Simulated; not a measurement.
## TaHCl4OF: geometry relaxation (part 1 of 2)

- system: TaHCl4OF, multiplicity 2
- method: UKS PBE/def2-SVP

The input holds or restrains some coordinates. It belongs to a series of runs on one base structure; here: pulled along the bonds that form and break, towards end B. Figures and captions count atoms from 1; the log counts them from 0 in places.

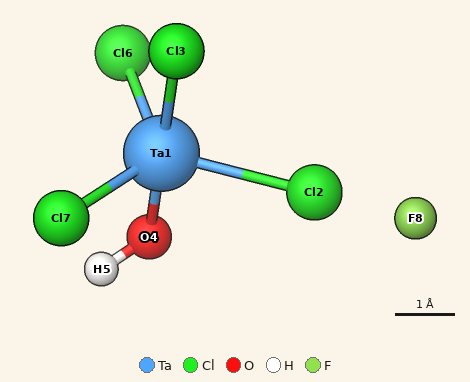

**Figure 1.** The structure as given in the input (ball-and-stick view, seen at a tilt; atoms are numbered from 1 in the order of the input). Sticks mark near contacts. Bond lengths as drawn: Cl–Ta 2.47 to 2.72 Å, H–O 1.01 Å and O–Ta 2.02 Å.

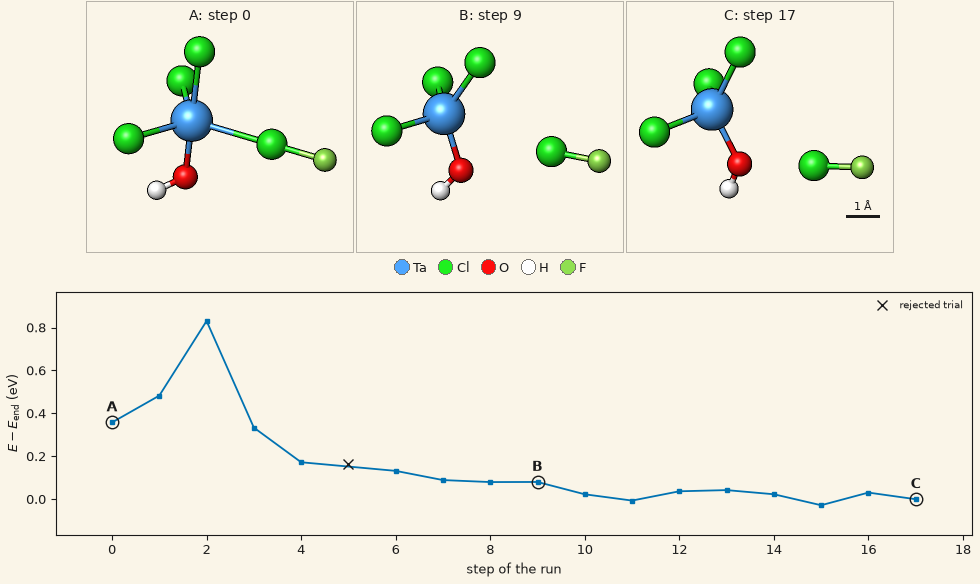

**Figure 2.** Frames of the restrained relaxation (ball-and-stick view, seen at a tilt) above the curves, on which the letters mark them (the first geometry is step 0 here and step 1 in the log).

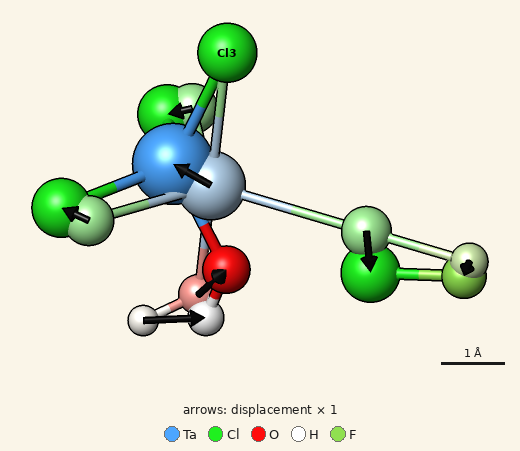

**Figure 3.** Start (faint) and end (solid) with the displacements as black arrows, at true length (ball-and-stick view, seen at a tilt). The two geometries are laid on each other by the best rigid fit. The largest move after the best rigid fit is that of H5, 1.01 Å. By element the largest moves are H 1.01 Å, O 0.90 Å, Ta 0.70 Å, Cl 0.69 Å, F 0.30 Å. Among the contacts that change: Ta1–Cl2 2.720 → 3.672 Å, Cl2–F8 1.800 → 1.596 Å, Ta1–Cl3 2.470 → 2.307 Å, Ta1–O4 2.020 → 1.923 Å. Bonds break: Ta1–Cl2 (2.72 → 3.67 Å). Among the angles that change: Cl3–Ta1–O4 180.0° → 126.4°, Ta1–O4–H5 109.5° → 128.6°, Cl3–Ta1–Cl7 90.0° → 104.2°. The energy falls by 0.358 eV in 17 geometry steps. Largest force component: 2.9 eV/Å at the start, 2.7 eV/Å at the end. The line search rejected the trial step at point 5 (counted from 0) and went back. (Atoms are counted from 1 in the order of the input.)

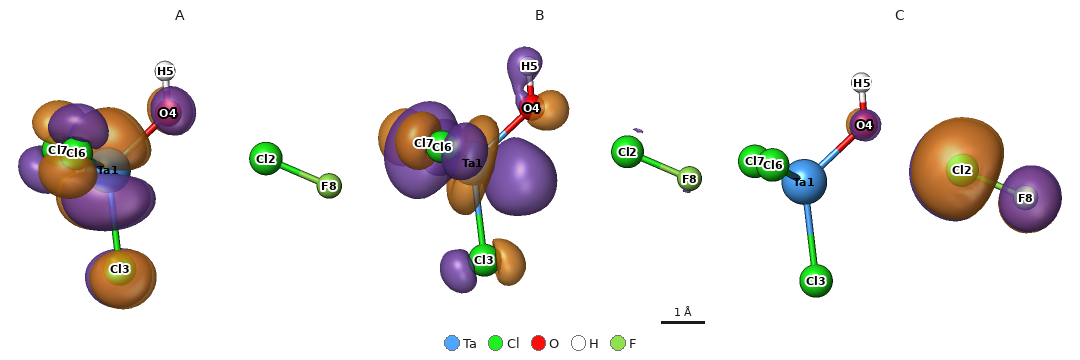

**Figure 4.** Three frontier orbitals at ±0.1 Å⁻³ᐟ² (orange and purple are the two phases). C is the HOMO−1 (α) (−6.88 eV). Its weight (Hirshfeld) is mainly on Cl2 (70 %) and F8 (30 %); π-antibonding (π*) across Cl2–F8. B is the HOMO (α) (−4.58 eV). By Hirshfeld shares it lies mainly on Ta1 (70 %), Cl6 (10 %) and Cl7 (10 %). A is the LUMO (α) (−3.59 eV). Its weight (Hirshfeld) is mainly on Ta1 (65 %), Cl3 (10 %), Cl6 (10 %) and Cl7 (10 %). The HOMO–LUMO gap is 0.99 eV between the orbital energies.

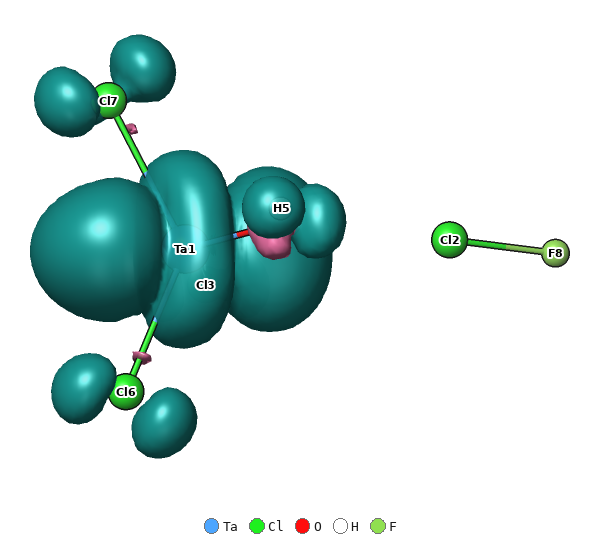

**Figure 5.** Isosurfaces of the spin density at +0.01 (teal) and −0.01 e/Å³ (pink), seen from the side. The unpaired spin (1 electron) lies mostly on Ta1 (about 0.8), in electrons by Hirshfeld's partition.

The input and output of the run follow.

The input
```yaml
crystal:
  periodic: [false, false, false]
  atoms:
    - { symbol: Ta, position_ang: [0.0, 0.0, 0.0] }
    - { symbol: Cl, position_ang: [2.72, 0.0, 0.0] }
    - { symbol: Cl, position_ang: [0.0, 0.0, 2.47] }
    - { symbol: O, position_ang: [0.0, 0.0, -2.02] }
    - { symbol: H, position_ang: [-0.6343, -0.71, -2.3571] }
    - { symbol: Cl, position_ang: [-1.235, 2.139, 0.0] }
    - { symbol: Cl, position_ang: [-1.235, -2.139, 0.0] }
    - { symbol: F, position_ang: [4.52, 0.0, 0.0] }
magnetization:
  spin_polarized: true
  initial_magnetization: 1
basis:
  gaussian: { orbitals: def2-SVP }
hamiltonian:
  xc: pbe
relax:
  f_tol: 0.15
  max_steps: 25
  restrain:
    - { distance: [1, 7], at: 1.5, k: 30.0 }
    - { distance: [0, 1], at: 3.67, k: 30.0 }
output:
  orbitals: {}
```

Run as:
```bash
dft run input.yaml --threads 4 --pin off --max-ram 5120MiB --backend cpu --events-out ev --progress --plain --runs-dir out
```

Output
```
The last accepted step is kept in [file] (removed where the run ends without a failure and the disk answers)
Engine: dft, aarch64-unknown-linux-gnu
Functional definition: PBE
  parameter kappa = 0.804
  parameter beta = 0.06672455060314922
  exchange = pbe_x(kappa = kappa, mu = beta*pi^2/3)
  correlation = pbe_c(beta = beta)
1433 factors; their error is unknown
mean field evaluation 1: about -56370.5533 eV, gradient 5.2e1 eV
mean field evaluation 2: about -55781.5814 eV, gradient 2.6e2 eV
mean field evaluation 4: about -56168.5104 eV, gradient 1.8e2 eV
mean field evaluation 8: about -56382.1895 eV, gradient 1.2e-1 eV
mean field evaluation 16: about -56378.0213 eV, gradient 1.7e1 eV
mean field -56382.18948661 eV, -2072.0072464122 hartree, gradient 2.1e-5 eV, S^2 0.755196; 4 other end points of the search recorded, 0 dependent functions left out
the calculation of the forces begins
reference -56382.18954722 eV, -2072.0072486396 hartree; 50, 49 occupied and 87, 88 virtual orbitals, 1433 factors
relax step   1: F+E_penalty+E_count = -56382.18948661 eV  Δ(F+E_penalty+E_count) = +0.000e0 eV  max|allowed force component| = 2.920e0 eV/Å  E_restraint = 14.88750000 eV  max|allowed force component, restraints' pulls added| = 3.458e1 eV/Å  Δτ_max = 0.0000 Å  (120 SCF iters, accepted)
  distance Cl 1 - F 7 = 1.8000 Å
  distance Ta 0 - Cl 1 = 2.7200 Å
these checks for a lower state are left out or cut short: starts, cluster_reference, orbital_swaps, neighbouring_geometries, increment
1433 factors; their error is unknown
mean field evaluation 32: about -56382.1451 eV, gradient 9.5e-1 eV
mean field -56382.06447091 eV, -2072.0026521698 hartree, gradient 1.6e-5 eV, S^2 0.754671; 0 other end points of the search recorded, 0 dependent functions left out
[... from here on the field's lines of each further geometry are left out, up to the last ...]
relax step   2: F+E_penalty+E_count = -56382.06447091 eV  Δ(F+E_penalty+E_count) = +1.250e-1 eV  max|allowed force component| = 2.663e0 eV/Å  E_restraint = 5.76135277 eV  max|allowed force component, restraints' pulls added| = 2.024e1 eV/Å  Δτ_max = 0.1949 Å  (49 SCF iters, accepted)
relax step   3: F+E_penalty+E_count = -56381.71668757 eV  Δ(F+E_penalty+E_count) = +3.478e-1 eV  max|allowed force component| = 5.328e0 eV/Å  E_restraint = 0.89262335 eV  max|allowed force component, restraints' pulls added| = 6.533e0 eV/Å  Δτ_max = 0.1950 Å  (45 SCF iters, accepted)
relax step   4: F+E_penalty+E_count = -56382.21367832 eV  Δ(F+E_penalty+E_count) = -4.970e-1 eV  max|allowed force component| = 3.108e0 eV/Å  E_restraint = 0.13558799 eV  max|allowed force component, restraints' pulls added| = 7.479e-1 eV/Å  Δτ_max = 0.1917 Å  (40 SCF iters, accepted)
relax step   5: F+E_penalty+E_count = -56382.37508154 eV  Δ(F+E_penalty+E_count) = -1.614e-1 eV  max|allowed force component| = 2.885e0 eV/Å  E_restraint = 0.15033882 eV  max|allowed force component, restraints' pulls added| = 5.079e-1 eV/Å  Δτ_max = 0.1929 Å  (40 SCF iters, accepted)
relax step   6: F+E_penalty+E_count = -56382.38441400 eV  Δ(F+E_penalty+E_count) = -9.332e-3 eV  max|allowed force component| = 2.720e0 eV/Å  E_restraint = 0.16346257 eV  max|allowed force component, restraints' pulls added| = 1.485e0 eV/Å  Δτ_max = 0.1947 Å  (40 SCF iters, rejected (line search))
relax step   7: F+E_penalty+E_count = -56382.41524565 eV  Δ(F+E_penalty+E_count) = -4.016e-2 eV  max|allowed force component| = 2.997e0 eV/Å  E_restraint = 0.14465004 eV  max|allowed force component, restraints' pulls added| = 4.225e-1 eV/Å  Δτ_max = 0.0949 Å  (41 SCF iters, accepted)
relax step   8: F+E_penalty+E_count = -56382.45813632 eV  Δ(F+E_penalty+E_count) = -4.289e-2 eV  max|allowed force component| = 2.774e0 eV/Å  E_restraint = 0.16603399 eV  max|allowed force component, restraints' pulls added| = 4.759e-1 eV/Å  Δτ_max = 0.1000 Å  (40 SCF iters, accepted)
relax step   9: F+E_penalty+E_count = -56382.46742103 eV  Δ(F+E_penalty+E_count) = -9.285e-3 eV  max|allowed force component| = 2.913e0 eV/Å  E_restraint = 0.15300878 eV  max|allowed force component, restraints' pulls added| = 1.983e-1 eV/Å  Δτ_max = 0.1500 Å  (39 SCF iters, accepted)
relax step  10: F+E_penalty+E_count = -56382.46698906 eV  Δ(F+E_penalty+E_count) = +4.320e-4 eV  max|allowed force component| = 2.926e0 eV/Å  E_restraint = 0.15101548 eV  max|allowed force component, restraints' pulls added| = 1.609e-1 eV/Å  Δτ_max = 0.0113 Å  (35 SCF iters, accepted)
relax step  11: F+E_penalty+E_count = -56382.52441870 eV  Δ(F+E_penalty+E_count) = -5.743e-2 eV  max|allowed force component| = 2.278e0 eV/Å  E_restraint = 0.20067967 eV  max|allowed force component, restraints' pulls added| = 1.197e0 eV/Å  Δτ_max = 0.1971 Å  (43 SCF iters, accepted)
relax step  12: F+E_penalty+E_count = -56382.55370502 eV  Δ(F+E_penalty+E_count) = -2.929e-2 eV  max|allowed force component| = 1.802e0 eV/Å  E_restraint = 0.21972425 eV  max|allowed force component, restraints' pulls added| = 1.643e0 eV/Å  Δτ_max = 0.1950 Å  (43 SCF iters, accepted)
relax step  13: F+E_penalty+E_count = -56382.51041042 eV  Δ(F+E_penalty+E_count) = +4.329e-2 eV  max|allowed force component| = 2.137e0 eV/Å  E_restraint = 0.15646404 eV  max|allowed force component, restraints' pulls added| = 6.717e-1 eV/Å  Δτ_max = 0.1396 Å  (42 SCF iters, accepted)
relax step  14: F+E_penalty+E_count = -56382.50491397 eV  Δ(F+E_penalty+E_count) = +5.496e-3 eV  max|allowed force component| = 2.327e0 eV/Å  E_restraint = 0.13711100 eV  max|allowed force component, restraints' pulls added| = 3.000e-1 eV/Å  Δτ_max = 0.0619 Å  (36 SCF iters, accepted)
relax step  15: F+E_penalty+E_count = -56382.52426371 eV  Δ(F+E_penalty+E_count) = -1.935e-2 eV  max|allowed force component| = 2.401e0 eV/Å  E_restraint = 0.14125116 eV  max|allowed force component, restraints' pulls added| = 2.460e-1 eV/Å  Δτ_max = 0.1291 Å  (41 SCF iters, accepted)
relax step  16: F+E_penalty+E_count = -56382.57542819 eV  Δ(F+E_penalty+E_count) = -5.116e-2 eV  max|allowed force component| = 2.050e0 eV/Å  E_restraint = 0.18933830 eV  max|allowed force component, restraints' pulls added| = 1.100e0 eV/Å  Δτ_max = 0.1626 Å  (41 SCF iters, accepted)
relax step  17: F+E_penalty+E_count = -56382.51644836 eV  Δ(F+E_penalty+E_count) = +5.898e-2 eV  max|allowed force component| = 2.845e0 eV/Å  E_restraint = 0.12464722 eV  max|allowed force component, restraints' pulls added| = 4.114e-1 eV/Å  Δτ_max = 0.2000 Å  (40 SCF iters, accepted)
the calculation of the forces begins
reference -56382.54737504 eV, -2072.0203985697 hartree; 50, 49 occupied and 87, 88 virtual orbitals, 1433 factors
relax step  18: F+E_penalty+E_count = -56382.54731559 eV  Δ(F+E_penalty+E_count) = -3.087e-2 eV  max|allowed force component| = 2.707e0 eV/Å  E_restraint = 0.13943109 eV  max|allowed force component, restraints' pulls added| = 1.118e-1 eV/Å  Δτ_max = 0.0546 Å  (40 SCF iters, accepted)
  distance Cl 1 - F 7 = 1.5964 Å
  distance Ta 0 - Cl 1 = 3.6721 Å
1433 factors; their error is unknown
mean field evaluation 192: about -56375.6268 eV, gradient 2.3e1 eV
mean field -56382.54731559 eV, -2072.0203963847 hartree, gradient 2.4e-5 eV, S^2 0.752392; 3 other end points of the search recorded, 0 dependent functions left out
the calculation of the forces begins
reference -56382.54737504 eV, -2072.0203985697 hartree; 50, 49 occupied and 87, 88 virtual orbitals, 1433 factors
Total energy: -56382.54737504 eV, -2072.0203985697 hartree
Atom 0 at    -0.658285    -0.074270     0.228773 Å, force     0.010315     0.001487    -0.050464 eV/Å
Atom 1 at     2.905887    -0.109499    -0.654405 Å, force    -2.631832    -0.151821    -0.754755 eV/Å
Atom 2 at    -0.002134     0.055319     2.436725 Å, force    -0.019162    -0.023171    -0.019468 eV/Å
Atom 3 at     0.500668    -0.217745    -1.299089 Å, force    -0.089076     0.019871     0.056649 eV/Å
Atom 4 at     0.259501    -0.250050    -2.250549 Å, force     0.006432    -0.002622     0.068930 eV/Å
Atom 5 at    -1.587957     2.008937    -0.164048 Å, force     0.016142    -0.017111    -0.018486 eV/Å
Atom 6 at    -1.736838    -2.116258     0.077704 Å, force    -0.000225     0.007596     0.016142 eV/Å
Atom 7 at     4.454858    -0.006434    -0.282212 Å, force     2.707405     0.165772     0.701451 eV/Å
Dipole moment:    -0.323059    -0.037593    -0.430842 e Å
```

Run time: the PBE/def2-SVP relaxation behind this (8 atoms in its input) took 91 s of wall time on 4 threads of Arm Neoverse V1, with a peak memory of 0.3 GiB. The host was shared with other jobs. The program was a development build.
